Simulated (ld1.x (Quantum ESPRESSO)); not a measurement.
# A PAW potential for lanthanum, from input to tests

Do these settings give a usable potential? It is generated, then checked for transferability, scattering, ghosts and hardness.

The numbers are computed with ld1.x (Quantum ESPRESSO) 7.5 (PBEsol, scalar-relativistic, spin-unpolarised reference atom).

### Step 1. The design

The settings as typed:

```
element                 : lanthanum (La, Z = 57)
type                    : PAW
frozen core             : [Kr] 4d10
valence charge          : 11
reference configuration : 4f0 5s2 5p6 5d1 6s2 6p0
partial waves           : 5s (bound): rcut 2.40, rcutus 3.10 bohr; 6s (bound): rcut 2.40, rcutus 3.10 bohr; 5p (bound): rcut 2.55, rcutus 3.55 bohr; 6p (bound, empty): rcut 2.55, rcutus 3.55 bohr; 5d (bound): rcut 2.50, rcutus 2.75 bohr; 5d channel at 4.75 Ry: rcut 2.50, rcutus 2.75 bohr; 4f (bound, empty): rcut 1.65, rcutus 1.90 bohr; 4f channel at 4.35 Ry: rcut 1.65, rcutus 1.90 bohr
local potential         : all-electron potential smoothed inside 2.80 bohr (lloc = -1)
core correction         : Bessel-smoothed model core, default radius (core density twice the valence density)
augmentation charge     : BG, radius 1.80 bohr
```

### Step 2. The generation run

The input, La.in:

```
 &input
   title='La', zed=57., rel=1, dft='PBESOL', iswitch=3,
   config='[Xe] 4f0 5d1 6s2 6p0',
   nld=4, rlderiv=3.85, eminld=-5.0, emaxld=5.0, deld=0.02
 /
 &inputp
   pseudotype=3, lpaw=.true., tm=.true., lloc=-1, rcloc=2.80,
   nlcc=.true., new_core_ps=.true.,
   which_augfun='BG', rmatch_augfun=1.80,
   file_pseudopw='La.UPF', file_wfcaegen='ae.wfc', file_wfcncgen='nc.wfc', file_beta='beta', file_chi='chi', file_wfcusgen='us.wfc'
 /
8
5S  1  0   2.00   0.00  2.40  3.10  0.0
6S  2  0   2.00   0.00  2.40  3.10  0.0
5P  2  1   6.00   0.00  2.55  3.55  0.0
6P  3  1   0.00   0.00  2.55  3.55  0.0
5D  3  2   1.00   0.00  2.50  2.75  0.0
5D  3  2   0.00   4.75  2.50  2.75  0.0
4F  4  3   0.00   0.00  1.65  1.90  0.0
4F  4  3   0.00   4.35  1.65  1.90  0.0
 &test
   configts(1)='4f0 5s2 5p6 5d1 6s2 6p0'
 /
```

Command:

```console
$ ld1.x < La.in > La.out
```

The output, La.out (without the banner and most projector matrices):

```text
     Program LD1 v.7.5
     --------------------------- All-electron run ----------------------------

     La
     scalar relativistic calculation

     atomic number is 57.00
     dft =PBESOL   lsd =0 sic =0 latt =0  beta=0.20 tr2=1.0E-14
     Exchange-correlation= PBESOL
                           (   1   4  10   8   0   0   0)
     mesh =1253 r(mesh) = 100.17801 a.u. xmin = -7.00 dx = 0.01250
     1 Ry =  13.60569312 eV, c = 137.03599908

     n l     nl                  e(Ry)          e(Ha)          e(eV)
     1 0     1S 1( 2.00)     -2846.9423     -1423.4712    -38734.6234
     2 0     2S 1( 2.00)      -453.2279      -226.6139     -6166.4793
     2 1     2P 1( 6.00)      -406.2622      -203.1311     -5527.4788
     3 0     3S 1( 2.00)       -96.9247       -48.4623     -1318.7272
     3 1     3P 1( 6.00)       -81.9297       -40.9648     -1114.7100
     4 0     4S 1( 2.00)       -19.5594        -9.7797      -266.1198
     4 1     4P 1( 6.00)       -14.6824        -7.3412      -199.7636
     3 2     3D 1(10.00)       -60.3741       -30.1871      -821.4321
     5 0     5S 1( 2.00)        -2.8626        -1.4313       -38.9478
     5 1     5P 1( 6.00)        -1.6463        -0.8232       -22.3991
     4 2     4D 1(10.00)        -7.6270        -3.8135      -103.7703
     4 3     4F 1( 0.00)        -0.3226        -0.1613        -4.3886
     5 2     5D 1( 1.00)        -0.2280        -0.1140        -3.1025
     6 0     6S 1( 2.00)        -0.2723        -0.1362        -3.7049
     6 1     6P 1( 0.00)        -0.0984        -0.0492        -1.3385

     final scf error:  5.7E-15 reached in  24 iterations

     Etot =  -16980.012292 Ry,   -8490.006146 Ha, -231024.836475 eV

     Ekin =   17960.356227 Ry,    8980.178114 Ha,  244363.095209 eV
     Encl =  -41099.905575 Ry,  -20549.952787 Ha, -559192.702637 eV
     Eh   =    6559.110629 Ry,    3279.555315 Ha,   89241.246379 eV
     Exc  =    -399.573574 Ry,    -199.786787 Ha,   -5436.475427 eV

     normalization and overlap integrals

     s(1S/1S) =  1.000000  <r> =   0.0251  <r2> =    0.0009  r(max) =   0.0161
     s(2S/2S) =  1.000000  <r> =   0.1075  <r2> =    0.0136  r(max) =   0.0914
     s(2P/2P) =  1.000000  <r> =   0.0943  <r2> =    0.0108  r(max) =   0.0729
     s(3S/3S) =  1.000000  <r> =   0.2853  <r2> =    0.0930  r(max) =   0.2610
     s(3P/3P) =  1.000000  <r> =   0.2833  <r2> =    0.0930  r(max) =   0.2546
     s(4S/4S) =  1.000000  <r> =   0.6544  <r2> =    0.4830  r(max) =   0.6108
     s(4P/4P) =  1.000000  <r> =   0.6933  <r2> =    0.5464  r(max) =   0.6341
     s(3D/3D) =  1.000000  <r> =   0.2600  <r2> =    0.0798  r(max) =   0.2111
     s(5S/5S) =  1.000000  <r> =   1.5559  <r2> =    2.7192  r(max) =   1.4112
     s(5P/5P) =  1.000000  <r> =   1.8038  <r2> =    3.6879  r(max) =   1.5792
     s(4D/4D) =  1.000000  <r> =   0.7679  <r2> =    0.6838  r(max) =   0.6750
     s(4F/4F) =  1.000000  <r> =   1.1800  <r2> =    1.8728  r(max) =   0.7460
     s(5D/5D) =  1.000000  <r> =   2.9998  <r2> =   10.8431  r(max) =   2.2132
     s(6S/6S) =  1.000000  <r> =   4.3979  <r2> =   21.8586  r(max) =   3.7884
     s(6P/6P) =  1.000000  <r> =   5.9146  <r2> =   40.0652  r(max) =   4.9256

     ------------------------ End of All-electron run ------------------------

     --------------------- Generating PAW atomic setup --------------------

      Generating local potential from pseudized AE potential:
      Matching radius rcloc =   2.8000

      Local pseudo, rcloc= 2.807 Estimated cut-off energy=     3.17 Ry

      Computing core charge for nlcc:

       r > 1.14 : true rho core
      Core charge pseudized with two Bessel functions
      Integrated core pseudo-charge :  21.02
      Wfc-us  5S rcutus= 3.102  Estimated cut-off energy=     6.08 Ry
      Wfc-us  6S rcutus= 3.102  Estimated cut-off energy=    12.38 Ry
      Wfc-us  5P rcutus= 3.515  Estimated cut-off energy=     7.20 Ry
      Wfc-us  6P rcutus= 3.515  Estimated cut-off energy=    13.49 Ry
      Wfc-us  5D rcutus= 2.737  Estimated cut-off energy=    15.13 Ry
      Wfc-us  5D rcutus= 2.737  Estimated cut-off energy=    15.77 Ry
      Wfc-us  4F rcutus= 1.881  Estimated cut-off energy=    44.97 Ry
      Wfc-us  4F rcutus= 1.881  Estimated cut-off energy=    43.26 Ry

     Required augmentation: BG   radius:    1.800000
     Message from routine us2paw:
     WARNING: using Bloechl style augmentation functions is not a good idea, as analytical overlap are not implemented in pwscf: use BESSEL or GAUSS instead.
     Message from routine us2paw:
     WARNING: using Bloechl style augmentation functions is not a good idea, as analytical overlap are not implemented in pwscf: use BESSEL or GAUSS instead.
     Message from routine us2paw:
     WARNING: using Bloechl style augmentation functions is not a good idea, as analytical overlap are not implemented in pwscf: use BESSEL or GAUSS instead.
     Message from routine us2paw:
     WARNING: using Bloechl style augmentation functions is not a good idea, as analytical overlap are not implemented in pwscf: use BESSEL or GAUSS instead.
     [... 1 repeated line left out ...]
     WARNING: using Bloechl style augmentation functions is not a good idea, as analytical overlap are not implemented in pwscf: use BESSEL or GAUSS instead.
     [... 1 repeated line left out ...]
     WARNING: using Bloechl style augmentation functions is not a good idea, as analytical overlap are not implemented in pwscf: use BESSEL or GAUSS instead.
     [... 1 repeated line left out ...]
     WARNING: using Bloechl style augmentation functions is not a good idea, as analytical overlap are not implemented in pwscf: use BESSEL or GAUSS instead.
     [... 1 repeated line left out ...]
     WARNING: using Bloechl style augmentation functions is not a good idea, as analytical overlap are not implemented in pwscf: use BESSEL or GAUSS instead.
     [... 1 repeated line left out ...]
     WARNING: using Bloechl style augmentation functions is not a good idea, as analytical overlap are not implemented in pwscf: use BESSEL or GAUSS instead.
     [... 1 repeated line left out ...]
     WARNING: using Bloechl style augmentation functions is not a good idea, as analytical overlap are not implemented in pwscf: use BESSEL or GAUSS instead.
     [... 1 repeated line left out ...]
     WARNING: using Bloechl style augmentation functions is not a good idea, as analytical overlap are not implemented in pwscf: use BESSEL or GAUSS instead.
     [... 1 repeated line left out ...]
     WARNING: using Bloechl style augmentation functions is not a good idea, as analytical overlap are not implemented in pwscf: use BESSEL or GAUSS instead.
     [... 1 repeated line left out ...]
     WARNING: using Bloechl style augmentation functions is not a good idea, as analytical overlap are not implemented in pwscf: use BESSEL or GAUSS instead.
     [... 1 repeated line left out ...]
     WARNING: using Bloechl style augmentation functions is not a good idea, as analytical overlap are not implemented in pwscf: use BESSEL or GAUSS instead.
     [... 1 repeated line left out ...]
     WARNING: using Bloechl style augmentation functions is not a good idea, as analytical overlap are not implemented in pwscf: use BESSEL or GAUSS instead.
     [... 1 repeated line left out ...]
     WARNING: using Bloechl style augmentation functions is not a good idea, as analytical overlap are not implemented in pwscf: use BESSEL or GAUSS instead.
     [... 1 repeated line left out ...]
     WARNING: using Bloechl style augmentation functions is not a good idea, as analytical overlap are not implemented in pwscf: use BESSEL or GAUSS instead.
     [... 1 repeated line left out ...]
     WARNING: using Bloechl style augmentation functions is not a good idea, as analytical overlap are not implemented in pwscf: use BESSEL or GAUSS instead.
     [... 1 repeated line left out ...]
     WARNING: using Bloechl style augmentation functions is not a good idea, as analytical overlap are not implemented in pwscf: use BESSEL or GAUSS instead.
     [... 1 repeated line left out ...]
     WARNING: using Bloechl style augmentation functions is not a good idea, as analytical overlap are not implemented in pwscf: use BESSEL or GAUSS instead.
     [... 1 repeated line left out ...]
     WARNING: using Bloechl style augmentation functions is not a good idea, as analytical overlap are not implemented in pwscf: use BESSEL or GAUSS instead.
     [... 1 repeated line left out ...]
     WARNING: using Bloechl style augmentation functions is not a good idea, as analytical overlap are not implemented in pwscf: use BESSEL or GAUSS instead.
     [... 1 repeated line left out ...]
     WARNING: using Bloechl style augmentation functions is not a good idea, as analytical overlap are not implemented in pwscf: use BESSEL or GAUSS instead.
     [... 1 repeated line left out ...]
     WARNING: using Bloechl style augmentation functions is not a good idea, as analytical overlap are not implemented in pwscf: use BESSEL or GAUSS instead.
     [... 1 repeated line left out ...]
     WARNING: using Bloechl style augmentation functions is not a good idea, as analytical overlap are not implemented in pwscf: use BESSEL or GAUSS instead.
     [... 1 repeated line left out ...]
     WARNING: using Bloechl style augmentation functions is not a good idea, as analytical overlap are not implemented in pwscf: use BESSEL or GAUSS instead.
     [... 1 repeated line left out ...]
     WARNING: using Bloechl style augmentation functions is not a good idea, as analytical overlap are not implemented in pwscf: use BESSEL or GAUSS instead.
     [... 1 repeated line left out ...]
     WARNING: using Bloechl style augmentation functions is not a good idea, as analytical overlap are not implemented in pwscf: use BESSEL or GAUSS instead.
     [... 1 repeated line left out ...]
     WARNING: using Bloechl style augmentation functions is not a good idea, as analytical overlap are not implemented in pwscf: use BESSEL or GAUSS instead.
     [... 1 repeated line left out ...]
     WARNING: using Bloechl style augmentation functions is not a good idea, as analytical overlap are not implemented in pwscf: use BESSEL or GAUSS instead.
     Gaussians generated with zeta:    10.427517

     Estimated PAW energy = -451.254130 Ryd

     The PAW screened D coefficients
     0.31592     2.12584     0.00000     0.00000     0.00000     0.00000
     0.00000     0.00000
     2.12584     1.87901     0.00000     0.00000     0.00000     0.00000
     0.00000     0.00000
     0.00000     0.00000    -0.92702     0.59737     0.00000     0.00000
     0.00000     0.00000
     0.00000     0.00000     0.59737     0.50841     0.00000     0.00000
     0.00000     0.00000
     0.00000     0.00000     0.00000     0.00000    -0.00070    -0.00372
     0.00000     0.00000
     0.00000     0.00000     0.00000     0.00000    -0.00372     0.51701
     0.00000     0.00000
     0.00000     0.00000     0.00000     0.00000     0.00000     0.00000
    -1.86525     0.81100
     0.00000     0.00000     0.00000     0.00000     0.00000     0.00000
     0.81100     0.46801

     The PAW descreened D coefficients (US)
     2.69293    -2.94593     0.00000     0.00000     0.00000     0.00000
     0.00000     0.00000
    -2.94593    -4.18885     0.00000     0.00000     0.00000     0.00000
     0.00000     0.00000
     0.00000     0.00000     6.57424    -2.74394     0.00000     0.00000
     0.00000     0.00000
     0.00000     0.00000    -2.74394    -5.47561     0.00000     0.00000
     0.00000     0.00000
     0.00000     0.00000     0.00000     0.00000     0.06618     1.23661
     0.00000     0.00000
     0.00000     0.00000     0.00000     0.00000     1.23661     1.86920
     0.00000     0.00000
     0.00000     0.00000     0.00000     0.00000     0.00000     0.00000
     6.74015     4.30740
     0.00000     0.00000     0.00000     0.00000     0.00000     0.00000
     4.30740     1.76240

     ------------------- End of pseudopotential generation -------------------

     [... the all-electron block is printed once more ...]


     Computing logarithmic derivative in   3.86020
     Computing logarithmic derivative in   3.86020
     Computing the partial wave expansion
     R is outside the sphere for l=    0 j= 0.00
     R is outside the sphere for l=    0 j= 0.00
     R is outside the sphere for l=    1 j= 0.00
     R is outside the sphere for l=    1 j= 0.00
     R is outside the sphere for l=    2 j= 0.00
     R is outside the sphere for l=    2 j= 0.00
     R is outside the sphere for l=    3 j= 0.00
     R is outside the sphere for l=    3 j= 0.00

     ---------------------- Testing the pseudopotential ----------------------

     La
     scalar relativistic calculation

     atomic number is 57.00   valence charge is 11.00
     dft = SLA  PW   PSX  PSC   lsd =0 sic =0 latt =0  beta=0.20 tr2=1.0E-14
     mesh =1253 r(mesh) = 100.17801 xmin = -7.00 dx = 0.01250

     n l     nl             e AE (Ry)        e PS (Ry)    De AE-PS (Ry)
     4 3     4F   1( 0.00)       -0.32255       -0.32256        0.00000
     1 0     5S   1( 2.00)       -2.86261       -2.86261       -0.00000
     2 1     5P   1( 6.00)       -1.64630       -1.64630       -0.00000
     3 2     5D   1( 1.00)       -0.22803       -0.22803       -0.00000
     2 0     6S   1( 2.00)       -0.27231       -0.27230       -0.00000
     3 1     6P   1( 0.00)       -0.09838       -0.09837       -0.00000

     eps = 5.9E-15  iter = 11

     Etot =  -16980.012292 Ry,   -8490.006146 Ha, -231024.836475 eV
     Etotps =  -451.254129 Ry,    -225.627064 Ha,   -6139.625197 eV

     Ekin =     108.070274 Ry,      54.035137 Ha,    1470.370978 eV
     Encl =    -209.045576 Ry,    -104.522788 Ha,   -2844.209962 eV
     Ehrt =      49.294715 Ry,      24.647357 Ha,     670.688764 eV
     Ecxc =    -399.573541 Ry,    -199.786770 Ha,   -5436.474977 eV
     (Ecc =     -56.545085 Ry,     -28.272542 Ha,    -769.335071 eV)

     ---------------------- End of pseudopotential test ----------------------
```

Run time: 1.6 s. Hardware: 1 thread of Neoverse-V1, shared host. (Generation and the later configuration tests together.)

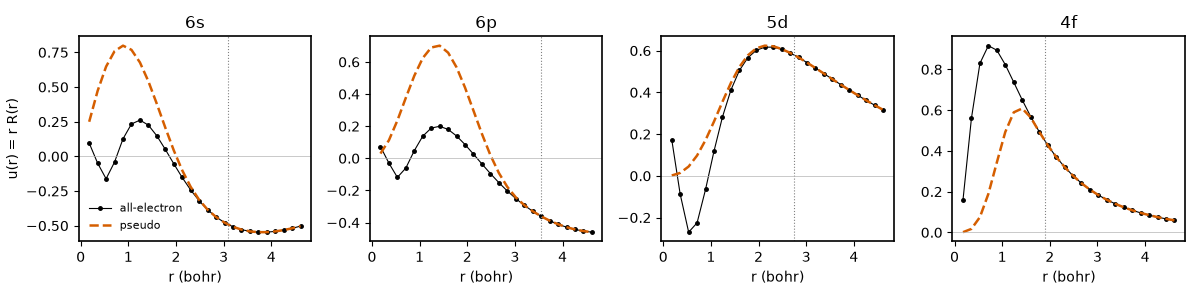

All-electron and pseudo partial waves (6s, 6p, 5d, 4f), with the matching radii dotted. The curves join 26 sampled radii, too few to resolve the innermost nodes.

### Step 3. Transferability test

The input, La.test.in:

```
 &input
   title='La', zed=57., rel=1, dft='PBESOL', iswitch=2,
   config='[Xe] 4f0 5d1 6s2 6p0'
 /
 &test
   file_pseudo='La.UPF', nconf=8,
   configts(1)='4f0 5s2 5p6 5d1 6s2 6p0',
   configts(2)='4f0 5s2 5p6 5d1 6s1 6p0',
   configts(3)='4f0 5s2 5p6 5d1 6s0 6p0',
   configts(4)='4f0 5s2 5p6 5d0 6s0 6p0',
   configts(5)='4f0 5s2 5p6 5d2 6s0 6p0',
   configts(6)='4f1 5s2 5p6 5d1 6s0 6p0',
   configts(7)='4f0 5s2 5p6 5d1 6s1 6p1',
   configts(8)='4f1 5s2 5p6 5d0 6s2 6p0'
 /
```

Command:

```console
$ ld1.x < La.test.in > La.test.out
```

La.test.out, the pseudopotential blocks:

```text
     ---------------------- Testing the pseudopotential ----------------------

     La
     scalar relativistic calculation

     atomic number is 57.00   valence charge is 11.00
     dft =SLA  PW   PSX  PSC   lsd =0 sic =0 latt =0  beta=0.20 tr2=1.0E-14
     mesh =1253 r(mesh) = 100.17801 xmin = -7.00 dx = 0.01250

     n l     nl             e AE (Ry)        e PS (Ry)    De AE-PS (Ry)
     4 3     4F   1( 0.00)       -0.32255       -0.32256        0.00000
     1 0     5S   1( 2.00)       -2.86261       -2.86261       -0.00000
     2 1     5P   1( 6.00)       -1.64630       -1.64630       -0.00000
     3 2     5D   1( 1.00)       -0.22803       -0.22803       -0.00000
     2 0     6S   1( 2.00)       -0.27231       -0.27230       -0.00000
     3 1     6P   1( 0.00)       -0.09838       -0.09837       -0.00000

     eps = 8.0E-15  iter = 11

     Etot =  -16980.012292 Ry,   -8490.006146 Ha, -231024.836475 eV
     Etotps =  -451.254129 Ry,    -225.627065 Ha,   -6139.625205 eV

     Ekin =     108.070275 Ry,      54.035137 Ha,    1470.370996 eV
     Encl =    -209.045579 Ry,    -104.522789 Ha,   -2844.209991 eV
     Ehrt =      49.294715 Ry,      24.647358 Ha,     670.688769 eV
     Ecxc =    -399.573541 Ry,    -199.786771 Ha,   -5436.474980 eV
     (Ecc =     -56.545085 Ry,     -28.272542 Ha,    -769.335071 eV)

     ---------------------- End of pseudopotential test ----------------------
```

7 tests gave no usable energy difference (4f0 5s2 5p6 5d1 6s1 6p0; 4f0 5s2 5p6 5d1 6s0 6p0; 4f0 5s2 5p6 5d0 6s0 6p0; 4f0 5s2 5p6 5d2 6s0 6p0; others); the test run stopped with "negative rho".

### Step 4. Logarithmic derivatives

Taken from the files of the generation run. The phase is arctan(r·u′/u) with u = r·R, unwrapped, with energies in Ry. A pole is an energy at which the radial function vanishes at the test radius. The pseudo phase is shifted by a multiple of π to meet the all-electron one at the reference energy. Levels narrower than the energy grid can be missing from the poles. Left out: p, where the overlap operator is not positive , so their phases aren't trusted. The last column is the largest difference on the grid between −1 and +1 Ry.

| channel | radius (bohr) | reference (Ry) | poles AE | poles PS | window around the reference with phases within 0.05 rad (Ry) | largest difference near zero (rad) |
| --- | --- | --- | --- | --- | --- | --- |
| s | 3.86 | -0.27 | -2.85, 0.91 | -2.85, 0.93 | below 2.3 | 0.003 |
| d | 3.86 | -0.23 | 0.07, 3.14 | 0.07, 3.04 | below 1.0 | 0.054 |
| f | 3.86 | -0.32 | -0.30, 1.92 | -0.30, 2.04 | below 0.5 | 0.236 |

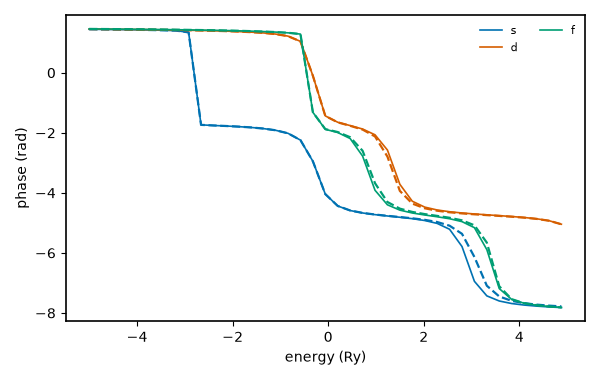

All-electron (solid) and pseudo (dashed) phases against energy.

### Step 5. Plane-wave convergence, by spherical Bessel functions

This step uses the generator's waves and projectors in a separate script. Basis: spherical Bessel functions vanishing at 20 bohr, q² up to the cutoff; potential fixed at the reference.

No cutoffs are read. The overlap operator is not positive in p (lowest eigenvalue -0.661), so the test is not defined there. The ghost test is not conclusive.

### Step 6. Results

```
                                                quantity                        value
                                                 cutoffs               not determined
                                            bound ghosts               not determined
                                     configuration tests  no usable energy difference
largest phase difference near zero energy, channels read                    0.236 rad
         lowest eigenvalue of the overlap (Bessel basis)                   -0.661 (p)
```

What this shows: The overlap operator is not positive definite in p, so a plane-wave run would break down once the basis is large enough. The test run broke off, so later configurations gave nothing; no test gave an energy difference. No cutoffs are read. Ghosts could not be judged. Of the channels read, f scatters worst near zero energy, by up to 0.24 rad. All of this concerns the isolated atom, not yet a solid.
